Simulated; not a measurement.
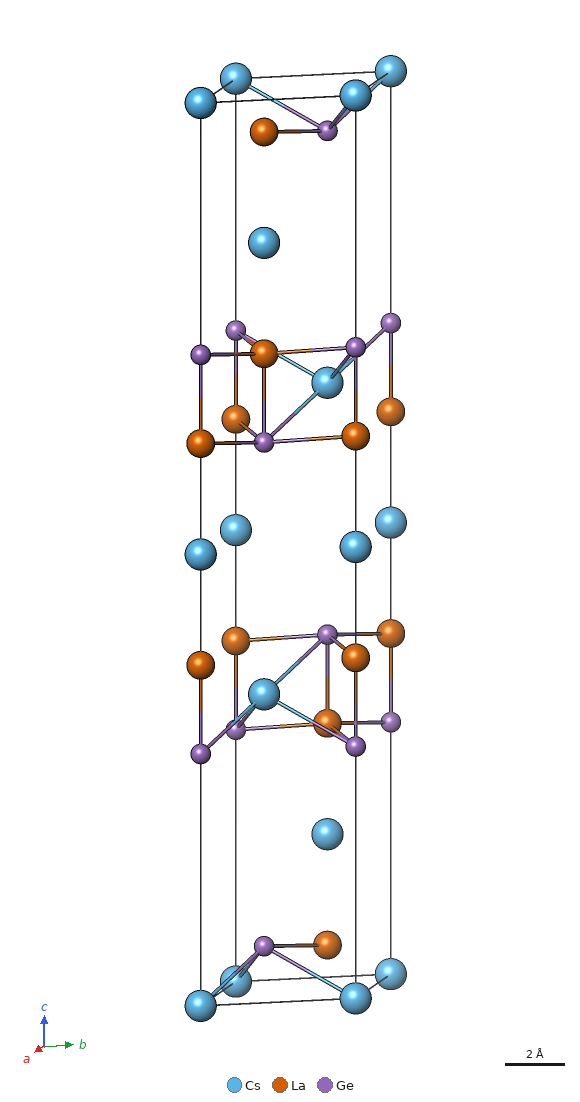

We look at a ball-and-stick model of the crystal slightly off an axis. The conventional unit cell is outlined; an atom on or near a face, edge or corner is repeated at each equivalent position. Cell: a = 5.55 Å, b = 5.55 Å, c = 31.22 Å, α = 90.00°, β = 90.00°, γ = 120.00°.

The structure comes from a random cell made by a generator, so it need not be a real form of the compound. Earlier steps of the study may have refined or changed the cell and positions. It went into a calculation with the program.

Q: Characterise what is shown.

A: Formula: CsLaGe. Space group R-3m (No. 166), lattice rhombohedral (trigonal R). The cell comprises 6 formula units: 6 Cs, 6 La, 6 Ge.

Method used: unnamed code, DFT PBE, scalar-relativistic, plane waves, PAW. It ran with a 420 eV plane-wave basis, k-points about 0.22 Å⁻¹ apart, Gaussian smearing of 0.01 eV, no spin polarisation.

Q: Metal or not?

A: A semiconductor at this level, with a gap of 0.10 eV, indirect.

Q: List the Bader charges.

A: Cs +0.41 to +0.66 e; La +1.18 e; Ge -1.72 e.

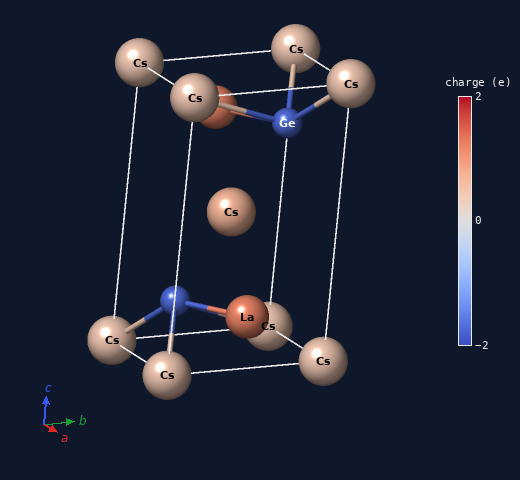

The atoms coloured by those charges. The run's cell of 6 atoms is drawn in a reduced setting, so axes and origin can differ from the first picture.

Q: Is the structure relaxed at this level of theory?

A: Yes. All forces vanish to within 0.01 eV/Å. The pressure is 0.0 GPa, close to zero.

Timing: the PBE single point behind this (6 atoms in its input) took 2.5 min on one thread of Arm Neoverse V2, with a peak memory of 1 GiB. The command was `dft run input.yaml --threads 1 --pin off --max-ram 2560MiB --backend cpu --events-out ev --progress --plain --runs-dir out`. The host was shared with other jobs. The program was a development build.
